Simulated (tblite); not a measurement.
**Geometry relaxation of Ge19H26**

Ge19H26, computed with GFN2-xTB geometry optimisation, gas phase (tblite 0.8.0).

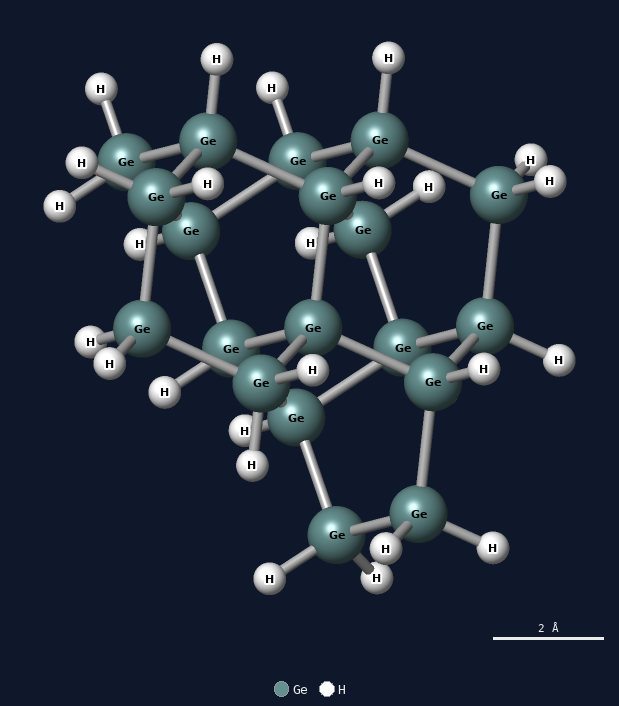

The starting structure (ball-and-stick view, seen at a tilt). Sticks mark near contacts. Bond lengths as drawn: Ge–Ge 2.44 to 2.46 Å and Ge–H 1.53 to 1.54 Å.

Input
```
{"job": {"kind": "relax", "xc": "GFN2-xTB", "basis": "xTB"}, "charge": 0, "multiplicity": 1}
Ge    -3.373600    -0.720400     1.522800
Ge    -3.381700    -0.716000    -0.932500
Ge    -3.373300     1.588900    -1.741200
Ge    -3.379200     1.595600     2.334900
Ge     2.621800    -1.874800    -1.738800
Ge    -1.381400    -1.874100    -1.744800
Ge     4.623300    -0.716900    -0.928900
Ge     0.625700    -0.715900     1.525900
Ge     0.625000    -0.720700    -0.926000
Ge    -1.380900    -1.874400     2.342700
Ge    -1.380200    -4.184600     1.522300
Ge    -1.380600    -4.185400    -0.925600
Ge     4.619800     1.591900    -1.737200
Ge     0.624500     1.590600    -1.744900
Ge     2.620600     2.751300     1.524600
Ge     2.620900     2.746800    -0.919300
Ge    -1.377700     2.748100     1.525300
Ge    -1.379200     2.742800    -0.926600
Ge     0.621700     1.593000     2.343600
H     -4.624900    -1.439000     2.037100
H     -4.630000    -1.436100    -1.434100
H     -3.379400     1.592700    -3.272400
H     -4.624300     2.317100    -1.225600
H     -4.631900     2.308200     1.829600
H     -3.378000     1.593800     3.872000
H      2.616700    -1.874500    -3.269700
H      2.623500    -3.313800    -1.232900
H     -1.378700    -1.873000    -3.271000
H      5.873000    -1.439500    -1.437600
H      4.624300    -0.718200     0.607800
H      1.875200    -1.439300     2.033300
H     -1.380000    -1.872300     3.871300
H     -2.628300    -4.904600     2.032500
H     -0.126700    -4.906000     2.038100
H     -2.626100    -4.902900    -1.438900
H     -0.128300    -4.902500    -1.438500
H      4.622400     1.591300    -3.276300
H      5.873300     2.315000    -1.234800
H      0.623400     1.587300    -3.272300
H      2.618000     4.192100     2.035600
H      3.871900     2.022600     2.038200
H      2.628700     4.183100    -1.431900
H     -1.373200     4.189700     2.030800
H     -1.375500     4.188200    -1.437400
H      0.618600     1.592900     3.873500
```

The first line tells a small driver script what to run in tblite; the rest is the geometry in Å.

Run on 2 CPU threads, shared host.

Command:
```bash
OMP_NUM_THREADS=2 python <driver script> task.json out
```

What the program printed
```
step      E/eV     max force
  0   -1364.01476    0.666
  1   -1364.08309    0.492
  2   -1364.21862    0.372
  3   -1364.24163    0.322
  4   -1364.29924    0.189
  5   -1364.30454    0.139
  6   -1364.31959    0.104
  7   -1364.32352    0.113
  8   -1364.32721    0.099
  9   -1364.32977    0.107
 10   -1364.33351    0.112
 11   -1364.33709    0.122
 12   -1364.34127    0.122
 13   -1364.34580    0.129
 14   -1364.35031    0.116
 15   -1364.35360    0.100
 16   -1364.35556    0.082
 17   -1364.35685    0.051
 18   -1364.35789    0.051
 19   -1364.35876    0.045
 20   -1364.35952    0.040
 21   -1364.36022    0.042
 22   -1364.36092    0.044
 23   -1364.36167    0.051
 24   -1364.36249    0.054
 25   -1364.36333    0.049
 26   -1364.36410    0.048
 27   -1364.36466    0.039
 28   -1364.36503    0.034
 29   -1364.36530    0.027
 30   -1364.36550    0.023
 31   -1364.36568    0.021
 32   -1364.36585    0.028
 33   -1364.36604    0.029
 34   -1364.36628    0.024
 35   -1364.36654    0.029
 36   -1364.36679    0.029
 37   -1364.36703    0.030
 38   -1364.36726    0.027
 39   -1364.36744    0.023
 40   -1364.36759    0.020
 41   -1364.36771    0.022
 42   -1364.36784    0.025
 43   -1364.36801    0.021
 44   -1364.36818    0.021
 45   -1364.36835    0.025
 46   -1364.36850    0.022
 47   -1364.36865    0.020
 48   -1364.36877    0.018
```

Trajectory as extended XYZ (Å, eV, eV/Å), 5 of the 24 frames kept, from step=0 to step=48
```
45
Properties=species:S:1:pos:R:3:forces:R:3 step=0 energy=-1364.01476
Ge   -3.3736   -0.7204    1.5228    0.0380   0.3250   0.0810
Ge   -3.3817   -0.7160   -0.9325    0.1090   0.2330  -0.0460
Ge   -3.3733    1.5889   -1.7412    0.1700  -0.0920   0.1830
Ge   -3.3792    1.5956    2.3349    0.2890  -0.2230  -0.1120
Ge    2.6218   -1.8748   -1.7388    0.2930   0.4740   0.3650
Ge   -1.3814   -1.8741   -1.7448   -0.1470  -0.3590   0.3070
Ge    4.6233   -0.7169   -0.9289   -0.3550   0.2200  -0.5020
Ge    0.6257   -0.7159    1.5259   -0.3610   0.1370   0.2780
Ge    0.6250   -0.7207   -0.9260    0.1880  -0.2710  -0.4140
Ge   -1.3809   -1.8744    2.3427    0.0530  -0.4080  -0.2480
Ge   -1.3802   -4.1846    1.5223    0.0500   0.3110  -0.3060
Ge   -1.3806   -4.1854   -0.9256    0.0570   0.3490   0.3290
Ge    4.6198    1.5919   -1.7372   -0.3010  -0.2270   0.3130
Ge    0.6245    1.5906   -1.7449    0.0290   0.3490   0.2980
Ge    2.6206    2.7513    1.5246   -0.3700  -0.1230  -0.1590
Ge    2.6209    2.7468   -0.9193    0.3700  -0.3590  -0.0020
Ge   -1.3777    2.7481    1.5253   -0.1810  -0.2320   0.0760
Ge   -1.3792    2.7428   -0.9266   -0.1630  -0.1490  -0.1160
Ge    0.6217    1.5930    2.3436    0.3300   0.2330  -0.1910
H    -4.6249   -1.4390    2.0371   -0.0130  -0.0350   0.0200
H    -4.6300   -1.4361   -1.4341   -0.0960  -0.0540  -0.0450
H    -3.3794    1.5927   -3.2724   -0.1950   0.1130   0.1700
H    -4.6243    2.3171   -1.2256    0.0610  -0.0440  -0.2860
H    -4.6319    2.3082    1.8296   -0.0020   0.0130   0.2490
H    -3.3780    1.5938    3.8720   -0.1990   0.1170  -0.2220
H     2.6167   -1.8745   -3.2697    0.0030  -0.2150   0.1860
H     2.6235   -3.3138   -1.2329   -0.0400  -0.0180  -0.2430
H    -1.3787   -1.8730   -3.2710    0.0230   0.0340  -0.1060
H     5.8730   -1.4395   -1.4376   -0.0570   0.0290   0.3020
H     4.6243   -0.7182    0.6078    0.1610  -0.1000  -0.2450
H     1.8752   -1.4393    2.0333    0.0680  -0.0340  -0.0080
H    -1.3800   -1.8723    3.8713    0.0030   0.0340   0.0850
H    -2.6283   -4.9046    2.0325    0.2500  -0.0970   0.0620
H    -0.1267   -4.9060    2.0381   -0.3010  -0.0650   0.0330
H    -2.6261   -4.9029   -1.4389    0.2290  -0.1040  -0.0690
H    -0.1283   -4.9025   -1.4385   -0.2680  -0.0780  -0.0570
H     4.6224    1.5913   -3.2763    0.1970   0.0770   0.2610
H     5.8733    2.3150   -1.2348   -0.0510  -0.0360  -0.2770
H     0.6234    1.5873   -3.2723    0.0000  -0.0350  -0.0990
H     2.6180    4.1921    2.0356    0.2260  -0.1620   0.0760
H     3.8719    2.0226    2.0382   -0.0680   0.2880   0.0100
H     2.6287    4.1831   -1.4319   -0.0330   0.1180  -0.0230
H    -1.3732    4.1897    2.0308    0.0210   0.0670   0.0350
H    -1.3755    4.1882   -1.4374    0.0050   0.0230  -0.0140
H     0.6186    1.5929    3.8735   -0.0240  -0.0250   0.0710
45
Properties=species:S:1:pos:R:3:forces:R:3 step=6 energy=-1364.31959
Ge   -3.3625   -0.7106    1.5285   -0.0120   0.0660   0.0250
Ge   -3.3796   -0.7054   -0.9259    0.0120   0.0340   0.0000
Ge   -3.3576    1.5774   -1.7283    0.0140  -0.0050  -0.0140
Ge   -3.3543    1.5801    2.3222    0.0300  -0.0360   0.0290
Ge    2.6458   -1.8409   -1.7042   -0.0420   0.0570   0.0340
Ge   -1.4001   -1.8964   -1.7285   -0.0060  -0.0180   0.0640
Ge    4.6087   -0.6955   -0.9773   -0.0070  -0.0270  -0.0830
Ge    0.5879   -0.6997    1.5296   -0.0880   0.0430   0.0330
Ge    0.6247   -0.7321   -0.9550    0.0070  -0.0180  -0.0510
Ge   -1.3898   -1.9044    2.3310    0.0660  -0.0380  -0.0500
Ge   -1.3790   -4.1670    1.4953    0.0090   0.0180   0.0200
Ge   -1.3793   -4.1634   -0.9022    0.0100   0.0420  -0.0160
Ge    4.6071    1.5736   -1.7067    0.0080   0.0250   0.0130
Ge    0.6312    1.6196   -1.7169   -0.0250   0.0420   0.0780
Ge    2.5962    2.7524    1.4893   -0.0640   0.0010   0.0340
Ge    2.6539    2.7310   -0.9263    0.0050  -0.0830  -0.0130
Ge   -1.3797    2.7330    1.5282   -0.0250  -0.0360   0.0280
Ge   -1.3944    2.7402   -0.9228    0.0010  -0.0160  -0.0350
Ge    0.6369    1.6157    2.3362    0.0720   0.0000  -0.0390
H    -4.6153   -1.4303    2.0367   -0.0230  -0.0020   0.0110
H    -4.6299   -1.4286   -1.4367   -0.0320  -0.0010  -0.0130
H    -3.4279    1.6210   -3.2421   -0.0430   0.0240  -0.0030
H    -4.6154    2.3093   -1.2913   -0.0390   0.0150  -0.0440
H    -4.6181    2.3026    1.8919   -0.0340   0.0200   0.0300
H    -3.4259    1.6204    3.8385   -0.0390   0.0200  -0.0100
H     2.6248   -1.9208   -3.2164    0.0100  -0.0360  -0.0300
H     2.6253   -3.2971   -1.2883    0.0200  -0.0600  -0.0030
H    -1.3796   -1.8787   -3.2588   -0.0130  -0.0220  -0.0350
H     5.8632   -1.4308   -1.3771    0.0820  -0.0320   0.0090
H     4.6532   -0.7350    0.5323    0.0180   0.0010   0.0650
H     1.8553   -1.4273    2.0252   -0.0470   0.0250  -0.0200
H    -1.3819   -1.8768    3.8627   -0.0150  -0.0170   0.0220
H    -2.5676   -4.9254    2.0411   -0.0140  -0.0700   0.0250
H    -0.1892   -4.9246    2.0443    0.0000  -0.0520   0.0190
H    -2.5667   -4.9250   -1.4446   -0.0210  -0.0740  -0.0250
H    -0.1883   -4.9187   -1.4475    0.0130  -0.0530  -0.0300
H     4.6623    1.6088   -3.2183    0.0310   0.0190  -0.0410
H     5.8643    2.3015   -1.2936    0.0860   0.0240  -0.0150
H     0.6255    1.5888   -3.2539    0.0070   0.0130   0.0040
H     2.6705    4.1553    2.0524    0.0550   0.0400   0.0260
H     3.8487    2.0913    2.0409    0.0310   0.0310   0.0110
H     2.6339    4.1729   -1.4247    0.0290   0.0720  -0.0290
H    -1.3771    4.1773    2.0320   -0.0170   0.0340   0.0220
H    -1.3817    4.1837   -1.4390   -0.0190   0.0100  -0.0020
H     0.6209    1.5961    3.8705    0.0070   0.0200  -0.0040
45
Properties=species:S:1:pos:R:3:forces:R:3 step=21 energy=-1364.36022
Ge   -3.3777   -0.7043    1.5526    0.0020  -0.0050   0.0130
Ge   -3.4016   -0.6885   -0.9138   -0.0020   0.0230  -0.0130
Ge   -3.3872    1.5907   -1.7588    0.0160   0.0080   0.0300
Ge   -3.3722    1.5876    2.3591    0.0200  -0.0040  -0.0180
Ge    2.6547   -1.8501   -1.7037    0.0240   0.0190   0.0110
Ge   -1.4264   -1.9149   -1.7176   -0.0060  -0.0080   0.0040
Ge    4.6519   -0.7121   -1.0064   -0.0240   0.0000  -0.0050
Ge    0.5332   -0.6699    1.5096    0.0220   0.0140  -0.0050
Ge    0.6145   -0.7343   -0.9807   -0.0060   0.0170   0.0280
Ge   -1.4018   -1.9422    2.3209   -0.0180   0.0060  -0.0150
Ge   -1.3793   -4.2245    1.4966   -0.0030   0.0110  -0.0400
Ge   -1.3834   -4.2052   -0.9168   -0.0030   0.0000   0.0400
Ge    4.6721    1.5769   -1.7188   -0.0190  -0.0200   0.0060
Ge    0.6284    1.6463   -1.6811   -0.0160  -0.0090  -0.0160
Ge    2.6277    2.8020    1.4913   -0.0100  -0.0180  -0.0050
Ge    2.6987    2.7288   -0.9351    0.0040   0.0210   0.0360
Ge   -1.3954    2.7434    1.5537   -0.0050   0.0050   0.0040
Ge   -1.4266    2.7557   -0.9113   -0.0190  -0.0160   0.0060
Ge    0.6583    1.6503    2.3260   -0.0040   0.0030  -0.0230
H    -4.6448   -1.4161    2.0465   -0.0220   0.0030  -0.0040
H    -4.6523   -1.4095   -1.4413   -0.0090  -0.0050   0.0080
H    -3.4709    1.6455   -3.2746    0.0050  -0.0060   0.0140
H    -4.6572    2.3259   -1.3395    0.0260  -0.0180  -0.0130
H    -4.6385    2.3134    1.9257    0.0000  -0.0090   0.0070
H    -3.4706    1.6400    3.8732   -0.0070  -0.0020   0.0070
H     2.6321   -1.9630   -3.2185    0.0100  -0.0030  -0.0130
H     2.6486   -3.3148   -1.2902    0.0110   0.0080   0.0190
H    -1.4101   -1.9178   -3.2546   -0.0220  -0.0140   0.0000
H     5.9256   -1.4567   -1.3532    0.0030  -0.0050  -0.0150
H     4.6801   -0.7279    0.5127    0.0050   0.0120  -0.0040
H     1.7989   -1.3950    2.0056    0.0060  -0.0050   0.0050
H    -1.3975   -1.9069    3.8581   -0.0030  -0.0120  -0.0070
H    -2.5596   -4.9947    2.0606    0.0000  -0.0080  -0.0050
H    -0.1940   -4.9850    2.0635    0.0020   0.0000  -0.0030
H    -2.5593   -4.9993   -1.4576    0.0030  -0.0050   0.0020
H    -0.1921   -4.9642   -1.4736   -0.0040   0.0060   0.0030
H     4.7120    1.6457   -3.2329    0.0120  -0.0030  -0.0350
H     5.9405    2.3102   -1.3298    0.0250   0.0030   0.0160
H     0.6308    1.6223   -3.2228    0.0020   0.0230   0.0060
H     2.7272    4.1995    2.0826    0.0030  -0.0180  -0.0180
H     3.8720    2.1298    2.0591   -0.0030   0.0110   0.0130
H     2.6810    4.1813   -1.4394    0.0230  -0.0200  -0.0100
H    -1.4148    4.1944    2.0533   -0.0210   0.0100   0.0000
H    -1.4098    4.1986   -1.4399   -0.0010   0.0020   0.0080
H     0.6344    1.6259    3.8641    0.0030   0.0060  -0.0160
45
Properties=species:S:1:pos:R:3:forces:R:3 step=37 energy=-1364.36703
Ge   -3.3925   -0.7087    1.5550   -0.0080  -0.0050  -0.0100
Ge   -3.4104   -0.6883   -0.9086   -0.0070   0.0010   0.0040
Ge   -3.3759    1.5884   -1.7482    0.0060   0.0050   0.0140
Ge   -3.3753    1.5767    2.3673   -0.0050   0.0150  -0.0140
Ge    2.6606   -1.8389   -1.6990   -0.0070  -0.0110   0.0050
Ge   -1.4429   -1.9273   -1.7093    0.0030   0.0030  -0.0140
Ge    4.6630   -0.7088   -1.0187   -0.0250   0.0150  -0.0050
Ge    0.5236   -0.6632    1.5021    0.0030   0.0060   0.0040
Ge    0.6047   -0.7304   -0.9911    0.0070  -0.0050   0.0000
Ge   -1.4145   -1.9462    2.3088    0.0170  -0.0080   0.0100
Ge   -1.3833   -4.2310    1.4925   -0.0020   0.0100  -0.0130
Ge   -1.3894   -4.2172   -0.9131   -0.0010   0.0050   0.0150
Ge    4.6915    1.5733   -1.7373    0.0000  -0.0100   0.0030
Ge    0.6319    1.6592   -1.6752   -0.0020   0.0120  -0.0110
Ge    2.6360    2.7970    1.4877   -0.0100  -0.0110   0.0070
Ge    2.7217    2.7200   -0.9364    0.0030   0.0010   0.0020
Ge   -1.4145    2.7546    1.5634    0.0200   0.0070  -0.0080
Ge   -1.4268    2.7621   -0.8990    0.0040   0.0050   0.0150
Ge    0.6497    1.6630    2.3120    0.0020   0.0110   0.0060
H    -4.6716   -1.4010    2.0423   -0.0130  -0.0130   0.0090
H    -4.6686   -1.4010   -1.4305    0.0020   0.0040   0.0030
H    -3.4481    1.6339   -3.2621    0.0040  -0.0050  -0.0230
H    -4.6498    2.3206   -1.3474    0.0020  -0.0010   0.0010
H    -4.6416    2.3021    1.9367   -0.0080  -0.0020  -0.0030
H    -3.4781    1.6338    3.8796    0.0020  -0.0070   0.0220
H     2.6508   -1.9822   -3.2131    0.0000  -0.0040   0.0090
H     2.6688   -3.2954   -1.2549   -0.0060   0.0080   0.0060
H    -1.4567   -1.9443   -3.2461   -0.0030   0.0040  -0.0050
H     5.9238   -1.4668   -1.3765    0.0150  -0.0130  -0.0030
H     4.7009   -0.7079    0.4998    0.0130  -0.0040  -0.0050
H     1.7889   -1.3838    2.0109   -0.0070  -0.0010  -0.0070
H    -1.4079   -1.9336    3.8460   -0.0020   0.0050   0.0010
H    -2.5568   -5.0124    2.0536   -0.0020  -0.0030   0.0050
H    -0.1915   -4.9834    2.0541    0.0050  -0.0010   0.0040
H    -2.5562   -5.0200   -1.4577   -0.0020  -0.0030  -0.0060
H    -0.1898   -4.9580   -1.4719    0.0070  -0.0040  -0.0050
H     4.7449    1.6517   -3.2529    0.0120   0.0050   0.0090
H     5.9594    2.2960   -1.3207    0.0010   0.0030  -0.0090
H     0.6267    1.6710   -3.2166   -0.0030  -0.0030  -0.0040
H     2.7293    4.2030    2.0569   -0.0020  -0.0040  -0.0050
H     3.8722    2.1367    2.0873   -0.0110   0.0060  -0.0060
H     2.7284    4.1681   -1.4501   -0.0040  -0.0010   0.0030
H    -1.4562    4.2067    2.0588   -0.0020   0.0000   0.0070
H    -1.4244    4.2059   -1.4265   -0.0020  -0.0080   0.0030
H     0.6452    1.6432    3.8506    0.0000  -0.0060  -0.0120
45
Properties=species:S:1:pos:R:3:forces:R:3 step=48 energy=-1364.36877
Ge   -3.4014   -0.7156    1.5614    0.0050  -0.0020  -0.0100
Ge   -3.4141   -0.6899   -0.9023    0.0000  -0.0030   0.0000
Ge   -3.3621    1.5855   -1.7439    0.0050  -0.0030   0.0080
Ge   -3.3818    1.5740    2.3653    0.0080  -0.0060   0.0030
Ge    2.6527   -1.8413   -1.6872    0.0030   0.0080   0.0070
Ge   -1.4518   -1.9281   -1.7184    0.0050   0.0070   0.0020
Ge    4.6650   -0.7123   -1.0258   -0.0050  -0.0130  -0.0110
Ge    0.5130   -0.6536    1.4944   -0.0020  -0.0050   0.0000
Ge    0.5938   -0.7205   -1.0013    0.0040  -0.0160  -0.0030
Ge   -1.4159   -1.9438    2.3138    0.0010  -0.0050  -0.0040
Ge   -1.3835   -4.2277    1.4925    0.0020   0.0030  -0.0100
Ge   -1.3885   -4.2166   -0.9156    0.0030   0.0020   0.0140
Ge    4.7057    1.5700   -1.7422   -0.0010   0.0010   0.0020
Ge    0.6363    1.6713   -1.6829   -0.0140  -0.0020  -0.0110
Ge    2.6298    2.7921    1.4806   -0.0110   0.0000  -0.0020
Ge    2.7326    2.7150   -0.9422    0.0140   0.0050  -0.0030
Ge   -1.4189    2.7595    1.5715   -0.0020  -0.0030  -0.0060
Ge   -1.4202    2.7670   -0.8899   -0.0020  -0.0020   0.0010
Ge    0.6446    1.6676    2.3135   -0.0020  -0.0020  -0.0020
H    -4.6810   -1.4095    2.0496   -0.0030  -0.0020   0.0020
H    -4.6753   -1.3932   -1.4286    0.0000   0.0030  -0.0020
H    -3.4239    1.6212   -3.2597   -0.0020   0.0020  -0.0020
H    -4.6372    2.3188   -1.3505   -0.0040   0.0060  -0.0090
H    -4.6516    2.2972    1.9428   -0.0080   0.0060   0.0030
H    -3.4739    1.6219    3.8799   -0.0050   0.0040   0.0090
H     2.6546   -2.0021   -3.2000   -0.0050  -0.0090   0.0110
H     2.6638   -3.2923   -1.2247   -0.0060   0.0110   0.0030
H    -1.4756   -1.9427   -3.2563    0.0020   0.0030   0.0060
H     5.9208   -1.4771   -1.3940    0.0010   0.0010  -0.0060
H     4.7281   -0.7055    0.4910    0.0030  -0.0030   0.0100
H     1.7765   -1.3766    2.0028    0.0020  -0.0010  -0.0090
H    -1.4106   -1.9332    3.8516    0.0040   0.0050  -0.0070
H    -2.5529   -5.0147    2.0574    0.0050   0.0030  -0.0040
H    -0.1877   -4.9774    2.0521   -0.0020   0.0010  -0.0020
H    -2.5501   -5.0248   -1.4654    0.0010  -0.0010   0.0010
H    -0.1845   -4.9537   -1.4728    0.0020   0.0010   0.0010
H     4.7717    1.6603   -3.2558   -0.0060  -0.0010  -0.0060
H     5.9693    2.2971   -1.3215    0.0040   0.0010   0.0110
H     0.6155    1.6853   -3.2252    0.0000  -0.0020   0.0060
H     2.7185    4.2024    2.0372    0.0000   0.0050   0.0040
H     3.8603    2.1380    2.0934    0.0080  -0.0010   0.0010
H     2.7379    4.1672   -1.4438   -0.0030   0.0010  -0.0020
H    -1.4675    4.2096    2.0713    0.0000   0.0030   0.0030
H    -1.4320    4.2088   -1.4198    0.0010   0.0020   0.0010
H     0.6507    1.6398    3.8504    0.0000  -0.0030   0.0010
```

Results in brief

```json
{"quantity": "outcome", "value": "converged"}
{"quantity": "total energy", "value": "−1364.3688 eV"}
{"quantity": "HOMO", "value": "−10.00 eV"}
{"quantity": "LUMO", "value": "−6.62 eV"}
{"quantity": "point group", "value": "C1"}
{"quantity": "dipole moment", "value": "0.38 D"}
{"quantity": "wall time", "value": "5.2 s (CPU time 6.5 s)"}
{"quantity": "peak memory", "value": "0.17 GiB"}
```

Hardware: 2 threads of Arm Neoverse V1. The machine was shared with other jobs.
